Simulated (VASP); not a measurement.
# Run report: ZrTiO₃, geometry relaxation (part 1 of 9)

The run: geometry relaxation of ZrTiO₃ (P6/mmm, 10 atoms in the cell). Method and program: Kohn-Sham DFT of a periodic cell, PBE, VASP PAW PBE potentials, recommended (VASP 6.6.1).

The structure was built on a prototype by a generator; it need not be a known phase. The run did not end well.

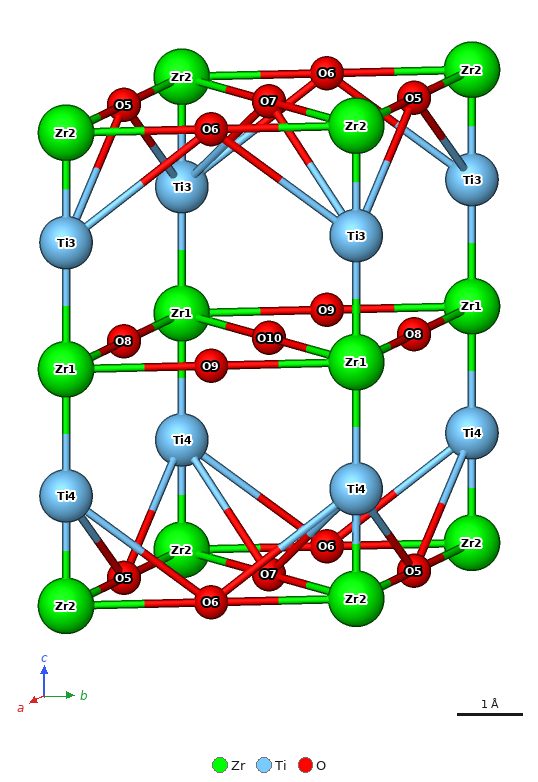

*The input geometry (ball-and-stick view of the cell of the calculation, seen slightly off an axis; atoms are numbered from 1 in the order of the input). An atom can appear more than once, as a periodic image.*

### INCAR
```
  PREC = Normal
  ENCUT = 520
  EDIFF = 1E-4
  ISMEAR = 0
  SIGMA = 0.15
  LREAL = Auto
  LASPH = T
  NELM = 60
  ALGO = Fast
  ISIF = 3
  LWAVE = F
  LCHARG = F
  GGA = PE
  IBRION = 2
  NSW = 24
  EDIFFG = -0.08
```

### KPOINTS
```
regular mesh
0
Gamma
  4 4 2
```

### POSCAR
```
ZrTiO3
1.0
    4.5239855500      0.0000000000      0.0000000000
   -2.2619927700      3.9178864100      0.0000000000
    0.0000000000      0.0000000000      7.4916884500
Zr Ti O
2 2 6
Direct
    0.0000000000      0.0000000000      0.5000000000
    0.0000000000      0.0000000000      0.0000000000
    0.0000000000      0.0000000000      0.7677341000
    0.0000000000      0.0000000000      0.2322659000
    0.5000000000      0.0000000000      0.0000000000
    0.0000000000      0.5000000000      0.0000000000
    0.5000000000      0.5000000000      0.0000000000
    0.5000000000      0.0000000000      0.5000000000
    0.0000000000      0.5000000000      0.5000000000
    0.5000000000      0.5000000000      0.5000000000
```

Command:
```bash
cat potpaw_PBE.64/Zr_sv/POTCAR potpaw_PBE.64/Ti_sv/POTCAR potpaw_PBE.64/O/POTCAR > POTCAR
mpirun -np 1 vasp_std > vasp.out
```

### OSZICAR
```
N       E                     dE             d eps       ncg     rms          rms(c)
DAV:   1     0.119022938179E+04    0.11902E+04   -0.44611E+04   800   0.186E+03
DAV:   2     0.117654624904E+03   -0.10726E+04   -0.10354E+04   862   0.559E+02
DAV:   3    -0.437438213211E+02   -0.16140E+03   -0.15256E+03  1152   0.203E+02
DAV:   4    -0.579816119954E+02   -0.14238E+02   -0.13883E+02  1272   0.580E+01
DAV:   5    -0.587679902306E+02   -0.78638E+00   -0.78140E+00  1172   0.113E+01    0.736E+01
RMM:   6    -0.810162139407E+02   -0.22248E+02   -0.10867E+02  1001   0.388E+01    0.632E+01
RMM:   7    -0.570194291787E+02    0.23997E+02   -0.57021E+01   899   0.389E+01    0.433E+01
RMM:   8    -0.603746067879E+02   -0.33552E+01   -0.17722E+01   916   0.162E+01    0.234E+01
RMM:   9    -0.516560901508E+02    0.87185E+01   -0.64026E+00   934   0.114E+01    0.129E+01
RMM:  10    -0.495046868251E+02    0.21514E+01   -0.32389E+00  1059   0.715E+00    0.658E+00
RMM:  11    -0.494900438831E+02    0.14643E-01   -0.75897E-01  1229   0.321E+00    0.597E+00
RMM:  12    -0.495504650848E+02   -0.60421E-01   -0.17965E-01  1281   0.170E+00    0.635E+00
RMM:  13    -0.495592453883E+02   -0.87803E-02   -0.98998E-02  1360   0.119E+00    0.635E+00
RMM:  14    -0.495336219138E+02    0.25623E-01   -0.10449E-01  1203   0.117E+00    0.598E+00
RMM:  15    -0.493209101069E+02    0.21271E+00   -0.96184E-01  1399   0.429E+00    0.538E+00
RMM:  16    -0.491913979921E+02    0.12951E+00   -0.45626E-01  1329   0.283E+00    0.295E+00
RMM:  17    -0.492284373138E+02   -0.37039E-01   -0.28151E-01  1306   0.232E+00    0.307E+00
RMM:  18    -0.492344042282E+02   -0.59669E-02   -0.94016E-02  1172   0.136E+00    0.253E+00
RMM:  19    -0.492002597866E+02    0.34144E-01   -0.88929E-02  1214   0.174E+00    0.172E+00
RMM:  20    -0.491934109715E+02    0.68488E-02   -0.57513E-02  1173   0.138E+00    0.182E+00
RMM:  21    -0.491958537778E+02   -0.24428E-02   -0.18773E-02  1198   0.936E-01    0.205E+00
RMM:  22    -0.491998718900E+02   -0.40181E-02   -0.30270E-02  1163   0.102E+00    0.243E+00
RMM:  23    -0.491933835786E+02    0.64883E-02   -0.16951E-02  1146   0.854E-01    0.245E+00
RMM:  24    -0.491859032693E+02    0.74803E-02   -0.24484E-02  1130   0.767E-01    0.206E+00
RMM:  25    -0.491834635979E+02    0.24397E-02   -0.12872E-02  1097   0.710E-01    0.194E+00
RMM:  26    -0.491825040191E+02    0.95958E-03   -0.35194E-02  1053   0.680E-01    0.172E+00
RMM:  27    -0.491818463856E+02    0.65763E-03   -0.11773E-02   942   0.627E-01    0.163E+00
RMM:  28    -0.491778068084E+02    0.40396E-02   -0.24218E-02  1179   0.750E-01    0.119E+00
RMM:  29    -0.491742995025E+02    0.35073E-02   -0.25227E-02  1241   0.860E-01    0.626E-01
RMM:  30    -0.491736907505E+02    0.60875E-03   -0.16145E-02  1091   0.697E-01    0.408E-01
RMM:  31    -0.491738644431E+02   -0.17369E-03   -0.15540E-02   919   0.646E-01    0.277E-01
RMM:  32    -0.491737342702E+02    0.13017E-03   -0.13306E-02   961   0.651E-01    0.112E-01
RMM:  33    -0.491742655870E+02   -0.53132E-03   -0.17451E-02   851   0.622E-01    0.285E-02
RMM:  34    -0.491741304115E+02    0.13518E-03   -0.10187E-02   738   0.589E-01    0.177E-02
RMM:  35    -0.491741960571E+02   -0.65646E-04   -0.12301E-02   725   0.578E-01    0.226E-02
RMM:  36    -0.491739443166E+02    0.25174E-03   -0.92409E-03   732   0.576E-01    0.313E-02
RMM:  37    -0.491738517563E+02    0.92560E-04   -0.11074E-02   659   0.573E-01    0.374E-02
RMM:  38    -0.491734893188E+02    0.36244E-03   -0.85248E-03   611   0.570E-01    0.402E-02
RMM:  39    -0.491732949793E+02    0.19434E-03   -0.10319E-02   626   0.574E-01    0.503E-02
RMM:  40    -0.491728423269E+02    0.45265E-03   -0.80337E-03   600   0.573E-01    0.509E-02
RMM:  41    -0.491725363391E+02    0.30599E-03   -0.96566E-03   621   0.576E-01    0.556E-02
RMM:  42    -0.491720123664E+02    0.52397E-03   -0.76697E-03   608   0.578E-01    0.594E-02
RMM:  43    -0.491716196354E+02    0.39273E-03   -0.92128E-03   566   0.581E-01    0.622E-02
RMM:  44    -0.491710109458E+02    0.60869E-03   -0.72566E-03   533   0.581E-01    0.637E-02
RMM:  45    -0.491705419208E+02    0.46902E-03   -0.88912E-03   558   0.587E-01    0.671E-02
RMM:  46    -0.491698499572E+02    0.69196E-03   -0.68977E-03   553   0.588E-01    0.682E-02
RMM:  47    -0.491693072968E+02    0.54266E-03   -0.86554E-03   543   0.592E-01    0.703E-02
RMM:  48    -0.491685274615E+02    0.77984E-03   -0.65290E-03   546   0.595E-01    0.717E-02
RMM:  49    -0.491679100884E+02    0.61737E-03   -0.84395E-03   559   0.600E-01    0.746E-02
RMM:  50    -0.491670398296E+02    0.87026E-03   -0.61898E-03   543   0.603E-01    0.752E-02
RMM:  51    -0.491663418910E+02    0.69794E-03   -0.82319E-03   534   0.608E-01    0.776E-02
RMM:  52    -0.491653790917E+02    0.96280E-03   -0.58844E-03   514   0.611E-01    0.780E-02
RMM:  53    -0.491645890531E+02    0.79004E-03   -0.79710E-03   531   0.617E-01    0.795E-02
RMM:  54    -0.491635287744E+02    0.10603E-02   -0.55959E-03   520   0.621E-01    0.797E-02
RMM:  55    -0.491626381863E+02    0.89059E-03   -0.76792E-03   520   0.628E-01    0.812E-02
RMM:  56    -0.491614755540E+02    0.11626E-02   -0.53077E-03   519   0.631E-01    0.826E-02
RMM:  57    -0.491604784325E+02    0.99712E-03   -0.73955E-03   505   0.638E-01    0.844E-02
RMM:  58    -0.491591891521E+02    0.12893E-02   -0.48796E-03   507   0.644E-01    0.851E-02
RMM:  59    -0.491580677670E+02    0.11214E-02   -0.70312E-03   513   0.651E-01    0.870E-02
RMM:  60    -0.491566448968E+02    0.14229E-02   -0.44581E-03   508   0.656E-01
   1 F= -.49156645E+02 E0= -.49097920E+02  d E =-.491566E+02
       N       E                     dE             d eps       ncg     rms          rms(c)
DAV:   1    -0.398344167444E+03   -0.34919E+03   -0.10085E+04  1126   0.568E+02    0.135E+02
RMM:   2    -0.687945482784E+02    0.32955E+03   -0.90839E+02   904   0.167E+02    0.715E+01
RMM:   3     0.142323544210E+02    0.83027E+02   -0.12929E+02  1064   0.861E+01    0.408E+01
RMM:   4     0.229732050706E+02    0.87409E+01   -0.77344E+01  1166   0.657E+01    0.286E+01
RMM:   5     0.312852415780E+02    0.83120E+01   -0.73819E+01  1268   0.401E+01    0.196E+01
RMM:   6     0.250793906694E+02   -0.62059E+01   -0.61030E+01  1244   0.351E+01    0.174E+01
RMM:   7     0.250903196993E+02    0.10929E-01   -0.38708E+01  1300   0.250E+01    0.129E+01
RMM:   8     0.209148248805E+02   -0.41755E+01   -0.26804E+01  1232   0.238E+01    0.153E+01
RMM:   9     0.227091663832E+02    0.17943E+01   -0.17241E+01  1268   0.195E+01    0.657E+00
RMM:  10     0.217442685353E+02   -0.96490E+00   -0.14801E+01  1316   0.166E+01    0.483E+00
RMM:  11     0.211016844938E+02   -0.64258E+00   -0.10759E+01  1329   0.150E+01    0.283E+00
RMM:  12     0.207407334338E+02   -0.36095E+00   -0.42758E+00  1271   0.148E+01    0.490E+00
RMM:  13     0.207181938267E+02   -0.22540E-01   -0.61114E+00  1275   0.142E+01    0.126E+00
RMM:  14     0.201002229602E+02   -0.61797E+00   -0.70934E+00  1268   0.124E+01    0.185E+00
RMM:  15     0.198187073403E+02   -0.28152E+00   -0.39218E+00  1333   0.115E+01    0.151E+00
RMM:  16     0.196570504973E+02   -0.16166E+00   -0.32565E+00  1309   0.109E+01    0.149E+00
RMM:  17     0.195589447411E+02   -0.98106E-01   -0.23308E+00  1335   0.104E+01    0.126E+00
RMM:  18     0.190151844653E+02   -0.54376E+00   -0.48998E+00  1274   0.105E+01    0.273E+00
RMM:  19     0.195579496763E+02    0.54277E+00   -0.65256E-01  1350   0.128E+01    0.129E+00
RMM:  20     0.194701115502E+02   -0.87838E-01   -0.21140E+00  1317   0.992E+00    0.870E-01
RMM:  21     0.195348204659E+02    0.64709E-01   -0.33577E-01  1299   0.893E+00    0.131E+00
RMM:  22     0.195536427088E+02    0.18822E-01   -0.84170E-01  1298   0.847E+00    0.115E+00
RMM:  23     0.195860404100E+02    0.32398E-01   -0.66435E-01  1294   0.822E+00    0.100E+00
RMM:  24     0.196077508464E+02    0.21710E-01   -0.78375E-01  1238   0.810E+00    0.107E+00
RMM:  25     0.196063163290E+02   -0.14345E-02   -0.92668E-01  1293   0.819E+00    0.947E-01
RMM:  26     0.196188337836E+02    0.12517E-01   -0.80007E-01  1282   0.808E+00    0.977E-01
RMM:  27     0.195926743396E+02   -0.26159E-01   -0.10264E+00  1325   0.809E+00    0.113E+00
RMM:  28     0.197311497806E+02    0.13848E+00   -0.17422E-01  1339   0.824E+00    0.902E-01
RMM:  29     0.197650627655E+02    0.33913E-01   -0.83366E-01  1306   0.787E+00    0.750E-01
RMM:  30     0.198187553071E+02    0.53693E-01   -0.36077E-01  1272   0.772E+00    0.863E-01
RMM:  31     0.198973222419E+02    0.78567E-01   -0.35409E-01  1278   0.767E+00    0.735E-01
RMM:  32     0.199703711745E+02    0.73049E-01   -0.31156E-01  1206   0.748E+00    0.838E-01
RMM:  33     0.200655321323E+02    0.95161E-01   -0.18864E-01  1288   0.753E+00    0.735E-01
RMM:  34     0.201421957328E+02    0.76664E-01   -0.25423E-01  1244   0.745E+00    0.877E-01
RMM:  35     0.202354834394E+02    0.93288E-01   -0.14002E-01  1202   0.738E+00    0.878E-01
RMM:  36     0.203318335152E+02    0.96350E-01   -0.13753E-01  1143   0.734E+00    0.948E-01
RMM:  37     0.204376817068E+02    0.10585E+00   -0.58432E-02  1111   0.733E+00    0.932E-01
RMM:  38     0.205322153607E+02    0.94534E-01   -0.18204E-01  1086   0.737E+00    0.100E+00
RMM:  39     0.206500960116E+02    0.11788E+00    0.39288E-02  1092   0.731E+00    0.100E+00
RMM:  40     0.207738187184E+02    0.12372E+00    0.81718E-02  1090   0.730E+00    0.107E+00
RMM:  41     0.209030313753E+02    0.12921E+00    0.13012E-01  1118   0.731E+00    0.108E+00
RMM:  42     0.210300059232E+02    0.12697E+00    0.90617E-02  1110   0.733E+00    0.115E+00
RMM:  43     0.211601468437E+02    0.13014E+00    0.11469E-01  1142   0.735E+00    0.117E+00
RMM:  44     0.212925347541E+02    0.13239E+00    0.12253E-01  1115   0.737E+00    0.126E+00
RMM:  45     0.214274996780E+02    0.13496E+00    0.12522E-01  1096   0.737E+00    0.129E+00
RMM:  46     0.215738392583E+02    0.14634E+00    0.17205E-01  1135   0.739E+00    0.138E+00
RMM:  47     0.217159231844E+02    0.14208E+00    0.21336E-01  1202   0.741E+00    0.145E+00
RMM:  48     0.218745476984E+02    0.15862E+00    0.20243E-01  1244   0.737E+00    0.149E+00
RMM:  49     0.220328507460E+02    0.15830E+00    0.22565E-01  1229   0.733E+00    0.150E+00
RMM:  50     0.222031764351E+02    0.17033E+00    0.37020E-01  1110   0.725E+00    0.157E+00
RMM:  51     0.223679120926E+02    0.16474E+00    0.29202E-01  1095   0.725E+00    0.161E+00
RMM:  52     0.225470024708E+02    0.17909E+00    0.39430E-01  1150   0.735E+00    0.169E+00
RMM:  53     0.227035898026E+02    0.15659E+00    0.15156E-01  1171   0.728E+00    0.174E+00
RMM:  54     0.228860600985E+02    0.18247E+00    0.46932E-01  1150   0.721E+00    0.186E+00
RMM:  55     0.230703957702E+02    0.18434E+00    0.42742E-01  1082   0.725E+00    0.193E+00
RMM:  56     0.232480302738E+02    0.17763E+00    0.34434E-01  1074   0.739E+00    0.203E+00
RMM:  57     0.233940917294E+02    0.14606E+00   -0.24088E-01  1383   0.753E+00    0.200E+00
RMM:  58     0.235711283375E+02    0.17704E+00    0.30992E-01  1180   0.720E+00    0.211E+00
RMM:  59     0.237432426301E+02    0.17211E+00    0.26274E-01  1121   0.709E+00    0.222E+00
RMM:  60     0.239110193669E+02    0.16778E+00    0.26665E-01  1113   0.703E+00
   2 F= 0.23911019E+02 E0= 0.23944341E+02  d E =0.730677E+02
       N       E                     dE             d eps       ncg     rms          rms(c)
DAV:   1    -0.217348711195E+03   -0.24109E+03   -0.35947E+03  1264   0.263E+02    0.113E+02
RMM:   2     0.197474759873E+03    0.41482E+03   -0.11596E+03  1137   0.219E+02    0.535E+01
RMM:   3     0.236267368521E+03    0.38793E+02   -0.32969E+02  1135   0.116E+02    0.289E+01
RMM:   4     0.260928210717E+03    0.24661E+02   -0.11508E+02  1200   0.860E+01    0.191E+01
RMM:   5     0.255850023814E+03   -0.50782E+01   -0.11257E+02  1307   0.539E+01    0.113E+01
RMM:   6     0.250047085741E+03   -0.58029E+01   -0.81308E+01  1290   0.432E+01    0.527E+00
RMM:   7     0.245081484566E+03   -0.49656E+01   -0.53449E+01  1346   0.364E+01    0.224E+00
RMM:   8     0.241371370846E+03   -0.37101E+01   -0.41795E+01  1355   0.319E+01    0.239E+00
RMM:   9     0.238154792405E+03   -0.32166E+01   -0.35953E+01  1371   0.290E+01    0.218E+00
RMM:  10     0.235233688646E+03   -0.29211E+01   -0.31794E+01  1414   0.272E+01    0.302E+00
RMM:  11     0.232861514276E+03   -0.23722E+01   -0.25231E+01  1324   0.261E+01    0.362E+00
RMM:  12     0.230170111260E+03   -0.26914E+01   -0.27096E+01  1338   0.253E+01    0.493E+00
RMM:  13     0.228311929623E+03   -0.18582E+01   -0.20750E+01  1378   0.243E+01    0.558E+00
RMM:  14     0.227016970704E+03   -0.12950E+01   -0.17358E+01  1325   0.234E+01    0.611E+00
RMM:  15     0.226172042020E+03   -0.84493E+00   -0.16396E+01  1310   0.226E+01    0.609E+00
RMM:  16     0.224778604580E+03   -0.13934E+01   -0.16446E+01  1342   0.219E+01    0.654E+00
RMM:  17     0.223937686649E+03   -0.84092E+00   -0.13267E+01  1327   0.212E+01    0.681E+00
RMM:  18     0.222425139202E+03   -0.15125E+01   -0.14583E+01  1281   0.209E+01    0.738E+00
RMM:  19     0.221657210133E+03   -0.76793E+00   -0.11225E+01  1221   0.203E+01    0.766E+00
RMM:  20     0.220671546720E+03   -0.98566E+00   -0.12102E+01  1216   0.199E+01    0.808E+00
RMM:  21     0.219963943098E+03   -0.70760E+00   -0.92756E+00  1192   0.194E+01    0.840E+00
RMM:  22     0.219196942771E+03   -0.76700E+00   -0.10407E+01  1198   0.190E+01    0.875E+00
RMM:  23     0.218500054416E+03   -0.69689E+00   -0.87084E+00  1211   0.187E+01    0.908E+00
RMM:  24     0.218026000091E+03   -0.47405E+00   -0.89775E+00  1294   0.183E+01    0.925E+00
RMM:  25     0.217547119342E+03   -0.47888E+00   -0.76977E+00  1313   0.180E+01    0.937E+00
RMM:  26     0.216841053070E+03   -0.70607E+00   -0.81806E+00  1315   0.178E+01    0.964E+00
RMM:  27     0.216193502144E+03   -0.64755E+00   -0.61792E+00  1232   0.175E+01    0.978E+00
RMM:  28     0.215477068293E+03   -0.71643E+00   -0.90564E+00  1197   0.173E+01    0.101E+01
RMM:  29     0.215006039900E+03   -0.47103E+00   -0.69613E+00  1211   0.171E+01    0.102E+01
RMM:  30     0.214456737239E+03   -0.54930E+00   -0.75393E+00  1191   0.169E+01    0.104E+01
RMM:  31     0.214102358092E+03   -0.35438E+00   -0.60930E+00  1223   0.168E+01    0.105E+01
RMM:  32     0.213586845126E+03   -0.51551E+00   -0.67923E+00  1193   0.167E+01    0.107E+01
RMM:  33     0.213245200035E+03   -0.34165E+00   -0.51759E+00  1190   0.166E+01    0.109E+01
RMM:  34     0.212872347719E+03   -0.37285E+00   -0.60694E+00  1186   0.165E+01    0.111E+01
RMM:  35     0.212701436473E+03   -0.17091E+00   -0.44791E+00  1185   0.164E+01    0.112E+01
RMM:  36     0.212018484145E+03   -0.68295E+00   -0.53773E+00  1260   0.164E+01    0.115E+01
RMM:  37     0.211896679897E+03   -0.12180E+00   -0.39111E+00  1179   0.162E+01    0.116E+01
RMM:  38     0.211589523653E+03   -0.30716E+00   -0.48701E+00  1174   0.161E+01    0.117E+01
RMM:  39     0.211608742455E+03    0.19219E-01   -0.37558E+00  1249   0.160E+01    0.118E+01
RMM:  40     0.211343515758E+03   -0.26523E+00   -0.44299E+00  1207   0.159E+01    0.119E+01
RMM:  41     0.211227531413E+03   -0.11598E+00   -0.35070E+00  1198   0.158E+01    0.120E+01
RMM:  42     0.211115895170E+03   -0.11164E+00   -0.42348E+00  1255   0.157E+01    0.121E+01
RMM:  43     0.210653686352E+03   -0.46221E+00   -0.36143E+00  1281   0.157E+01    0.122E+01
RMM:  44     0.210344820596E+03   -0.30887E+00   -0.36138E+00  1246   0.157E+01    0.125E+01
RMM:  45     0.210152879047E+03   -0.19194E+00   -0.31545E+00  1205   0.156E+01    0.126E+01
RMM:  46     0.210066674794E+03   -0.86204E-01   -0.33226E+00  1180   0.156E+01    0.127E+01
RMM:  47     0.210034129469E+03   -0.32545E-01   -0.31122E+00  1235   0.155E+01    0.128E+01
RMM:  48     0.209722906261E+03   -0.31122E+00   -0.32476E+00  1240   0.155E+01    0.130E+01
RMM:  49     0.209434669872E+03   -0.28824E+00   -0.30896E+00  1243   0.155E+01    0.132E+01
RMM:  50     0.209672034164E+03    0.23736E+00   -0.34281E+00  1264   0.153E+01    0.132E+01
RMM:  51     0.209565888954E+03   -0.10615E+00   -0.30499E+00  1201   0.152E+01    0.132E+01
RMM:  52     0.211620255657E+03    0.20544E+01   -0.72530E+00  1463   0.160E+01    0.134E+01
RMM:  53     0.211131248510E+03   -0.48901E+00   -0.40955E+00  1326   0.149E+01    0.135E+01
RMM:  54     0.210448602161E+03   -0.68265E+00   -0.26596E+00  1334   0.148E+01    0.137E+01
RMM:  55     0.209987903932E+03   -0.46070E+00   -0.40528E+00  1280   0.147E+01    0.138E+01
RMM:  56     0.209683474648E+03   -0.30443E+00   -0.19045E+00  1318   0.148E+01    0.139E+01
RMM:  57     0.209234449307E+03   -0.44903E+00   -0.39595E+00  1468   0.162E+01    0.134E+01
RMM:  58     0.208722676644E+03   -0.51177E+00   -0.15943E+00  1405   0.151E+01    0.137E+01
RMM:  59     0.208610900229E+03   -0.11178E+00   -0.30157E+00  1262   0.148E+01    0.137E+01
RMM:  60     0.208290118363E+03   -0.32078E+00   -0.20249E+00  1271   0.148E+01
   3 F= 0.20829012E+03 E0= 0.20831022E+03  d E =0.257447E+03
       N       E                     dE             d eps       ncg     rms          rms(c)
DAV:   1    -0.371957184156E+03   -0.58057E+03   -0.62369E+03  1220   0.257E+02    0.671E+01
RMM:   2    -0.133917314982E+03    0.23804E+03   -0.76328E+02   937   0.132E+02    0.427E+01
RMM:   3     0.709996527848E+01    0.14102E+03   -0.30369E+02  1141   0.963E+01    0.300E+01
RMM:   4     0.223439796293E+02    0.15244E+02   -0.42950E+01  1213   0.542E+01    0.136E+01
RMM:   5     0.382605013266E+02    0.15917E+02   -0.22463E+00  1282   0.449E+01    0.155E+01
RMM:   6     0.394734176662E+02    0.12129E+01   -0.43600E+01  1260   0.349E+01    0.793E+00
RMM:   7     0.445226471743E+02    0.50492E+01   -0.30288E+01  1307   0.360E+01    0.488E+00
RMM:   8     0.413703956101E+02   -0.31523E+01   -0.33640E+01  1380   0.291E+01    0.511E+00
RMM:   9     0.392263699954E+02   -0.21440E+01   -0.25076E+01  1305   0.254E+01    0.254E+00
RMM:  10     0.373786398564E+02   -0.18477E+01   -0.19820E+01  1392   0.232E+01    0.125E+00
RMM:  11     0.357363256415E+02   -0.16423E+01   -0.18374E+01  1383   0.217E+01    0.100E+00
RMM:  12     0.343186916633E+02   -0.14176E+01   -0.15495E+01  1399   0.206E+01    0.121E+00
RMM:  13     0.330173512937E+02   -0.13013E+01   -0.13988E+01  1446   0.199E+01    0.166E+00
RMM:  14     0.316514293225E+02   -0.13659E+01   -0.15300E+01  1403   0.192E+01    0.147E+00
RMM:  15     0.304404862697E+02   -0.12109E+01   -0.13215E+01  1415   0.187E+01    0.172E+00
RMM:  16     0.293505778647E+02   -0.10899E+01   -0.12155E+01  1419   0.182E+01    0.202E+00
```

Run time: the PBE cell relaxation behind this (10 atoms in its input) was stopped at its time limit after 59 min of wall time on one MPI rank of Intel Xeon Platinum 8259CL (Skylake/Cascade Lake). The host was shared, so the time is rough.
